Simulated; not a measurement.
## Run report: Bi2Cl, single-point calculation

System: Bi2Cl (I4/mcm, 6 atoms in the cell).
Method: DFT, PBE, plane waves, PAW.

The structure was made by swapping elements on the sites of another compound; it need not be a known phase. The run did not end well. Figures and captions count atoms from 1; the log counts them from 0 in places.

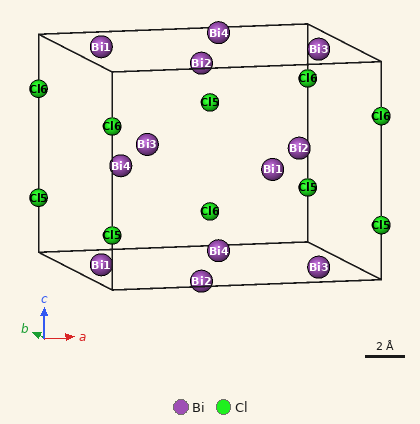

The input geometry (ball-and-stick view of the cell 2 times as large as that of the calculation, set on its symmetry axes, seen slightly off an axis; atoms are numbered from 1 in the order of the input).

### What the run reported

- outcome: stopped at the time limit
- space group (tolerance 0.01 Å): I4/mcm (140)
- hardware: 1 thread of Intel Xeon (Granite Rapids), 192 GiB of memory available, shared host
- wall time: 69 s
- peak memory: 2.2 GiB

### Diagnosis

The input was spoiled on purpose: a lattice typed in bohr (`crystal.lattice`). Numbers in bohr are read as ångström, so the cell is 1.89 times too large and the atoms hardly bond. The run was cut off by its time limit, so the output is incomplete.

### Input
```yaml
crystal:
  lattice:
    - [-7.33516467, 7.33516467, 5.78867389]
    - [7.33516467, -7.33516467, 5.78867389]
    - [7.33516467, 7.33516467, -5.78867389]
  atoms:
    - { symbol: Bi, position: [0.6322929921, 0.1322929921, 0.7645859842] }
    - { symbol: Bi, position: [0.1322929921, 0.3677070079, 0.5] }
    - { symbol: Bi, position: [0.3677070079, 0.8677070079, 0.2354140158] }
    - { symbol: Bi, position: [0.8677070079, 0.6322929921, 0.5] }
    - { symbol: Cl, position: [0.25, 0.25, 0.0] }
    - { symbol: Cl, position: [0.75, 0.75, 0.0] }
basis:
  ecutwfc: 420
kpoints:
  mp_grid: { grid: [8, 8, 8] }
hamiltonian:
  xc: pbe
scf:
  occupations: { method: gaussian, width: 0.1 }
  max_iter: 50
output:
  forces: true
  eigenvalues: true
  stress: true
```

Launched with:
```bash
dft run input.yaml --threads 1 --pin off --max-ram 2560MiB --backend cpu --events-out ev --progress --plain --runs-dir out
```

### Log
```
Engine: dft, x86_64-unknown-linux-gnu
Pseudopotentials: kind: paw
Pseudopotential: Bi, paw, valence charge 15, recommended cutoff 420 eV (normal), Bi.paw
Pseudopotential: Cl, paw, valence charge 7, recommended cutoff 420 eV (normal), Cl.paw
Functional definition: PBE
  parameter kappa = 0.804
  parameter beta = 0.06672455060314922
  exchange = pbe_x(kappa = kappa, mu = beta*pi^2/3)
  correlation = pbe_c(beta = beta)
Crystal: 6 atoms, lattice volume = 1245.830 Å³
Basis set: ecut = 420 eV, 24247 PW (Γ), exchange–correlation on 160×160×160 points (8 copies of the dense FFT grid, shifted against one another)
Bands: 45, of which v1, the nominal top of the filled ones, is band 37 counted from 1 (36 counted from 0)
Symmetry: 16 space group operations
Space group: I4/mcm (ITA 140), of the structure as read, at distance tolerance 1.1e-4 Å
k-points: 59 of 512
Non-local potential: Bi, projectors of the file, l = 0: 2, l = 1: 2, l = 2: 2, l = 3: 2
Non-local potential: Cl, projectors of the file, l = 0: 2, l = 1: 2, l = 2: 2
PAW form: soft (Blöchl's): semilocal exchange-correlation on the pseudo side does not see the compensation charge
PAW one-centre angular grid: Bi, 590 points (default); XC on 64 Gauss nodes
PAW one-centre angular grid: Cl, 110 points (default); XC on 64 Gauss nodes
Initial density: superposition of atomic densities (neutral atoms: chi_scale 0, normalization atom), corrected by the library's trained network
Initial wavefunctions: pseudopotential atomic-orbital guess
Functional: x = pbe(κ = 0.804, μ = 0.2195149727645171), c = pbe(β = 0.06672455060314922)
SCF iter   1: F=—  HF=-51735.506002 eV  |F-HF|=—  |Δ(HF+E_count)|=         —  Δρ=1.41e-2  dr2=1.32e1  ethr=1.77e-3  ⟨swp⟩=7.8  Hψ=10424  notcnv=0
preconditioner: auto → LDOS  [metal: Δε(μ)=0.001 eV  Ē_g=2.757 eV  σ=0.100 eV  W_gap=0.01  n_scr=102 (ndim 8)  ℏωp=4.9 eV  f_vac=0.606  D(μ)=68.68/eV (n_scr^D=644)  β→1.0]
SCF iter   2: F=—  HF=-51788.371415 eV  |F-HF|=—  |Δ(HF+E_count)|=    5.29e1  Δρ=8.41e-2  dr2=4.51e2  ethr=1.77e-3  ⟨swp⟩=6.5  Hψ=6760  notcnv=4  defer=4  recentre
SCF iter   3: F=—  HF=-51733.076699 eV  |F-HF|=—  |Δ(HF+E_count)|=    5.53e1  Δρ=1.05e-2  dr2=8.87e0  ethr=1.77e-3  ⟨swp⟩=3.5  Hψ=5888  notcnv=0  defer=59
SCF iter   4: F=—  HF=-51732.340790 eV  |F-HF|=—  |Δ(HF+E_count)|=   7.36e-1  Δρ=9.98e-3  dr2=7.81e0  ethr=1.77e-3  ⟨swp⟩=5.1  Hψ=3366  notcnv=0
SCF iter   5: F=—  HF=-51731.210977 eV  |F-HF|=—  |Δ(HF+E_count)|=    1.13e0  Δρ=8.89e-3  dr2=5.99e0  ethr=1.77e-3  ⟨swp⟩=3.5  Hψ=3328  notcnv=0
SCF iter   6: F=—  HF=-51730.217317 eV  |F-HF|=—  |Δ(HF+E_count)|=   9.94e-1  Δρ=7.31e-3  dr2=4.35e0  ethr=1.77e-3  ⟨swp⟩=4.0  Hψ=2833  notcnv=0
SCF iter   7: F=—  HF=-51729.770908 eV  |F-HF|=—  |Δ(HF+E_count)|=   4.46e-1  Δρ=6.57e-3  dr2=3.50e0  ethr=1.77e-3  ⟨swp⟩=2.3  Hψ=3204  notcnv=0
```

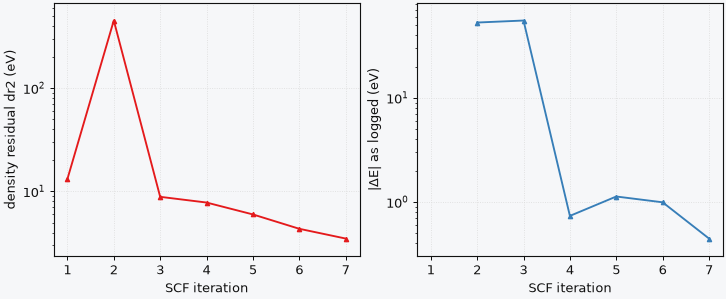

Convergence of the self-consistent field: density residual dr2 and size of the energy change against the SCF iteration. The run ended after 7 iterations.
